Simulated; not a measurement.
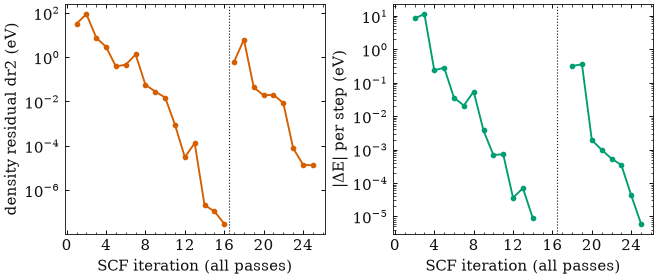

The plot shows the SCF iterations of a calculation: density residual dr2, step-to-step change of the Harris–Foulkes energy. Each stretch between dotted lines is the SCF of one geometry step of a relaxation. Energy differences below 3 × 10⁻⁶ eV aren't drawn.

ErH4 (5 atoms in the cell), run with an electronic-structure code.

```
crystal:
  lattice:
    - [-1.984599896, 1.984599896, 3.3141743182]
    - [1.984599896, -1.984599896, 3.3141743182]
    - [1.984599896, 1.984599896, -3.3141743182]
  atoms:
    - { symbol: Er, position: [0.0, 0.0, 0.0] }
    - { symbol: H, position: [0.3254725273, 0.3254725273, 0.0] }
    - { symbol: H, position: [0.6745274727, 0.6745274727, 0.0] }
    - { symbol: H, position: [0.5, 0.0, 0.5] }
    - { symbol: H, position: [0.0, 0.5, 0.5] }
basis:
  ecutwfc: 770
kpoints:
  mp_grid: { grid: [14, 14, 14] }
hamiltonian:
  xc: pbe
  pseudopotentials: { kind: paw_fr }
scf:
  occupations: { method: gaussian, width: 0.1 }
  mixing: { preconditioner: local_kerker }
output:
  forces: true
  eigenvalues: true
  stress: true
relax:
  adjacent_minimum: "off"
  f_tol: 0.01
  max_steps: 80
  cell: { stress_tol: 0.05 }
magnetization:
  noncollinear: true
  spin_orbit: true
```

Launched with:
```bash
dft run input.yaml --threads 1 --pin off --max-ram 2560MiB --backend cpu --events-out ev --progress --plain --runs-dir out
```

**How did this run end?**

It was still iterating, at step 25, when the time limit ended it. There are 2 passes, of 16 and 9 iterations. In pass 2 (steps counted along the axis), the residual first shoots up to about 6 at step 18. It is still falling at the last step (down to 1.3 × 10⁻⁵).

Timing: the run behind this (5 atoms in its input) was stopped at its time limit after 6.8 min of wall time on one thread of Arm Neoverse V2, with a peak memory of 1.7 GiB. The host was shared, and the program was a development build.
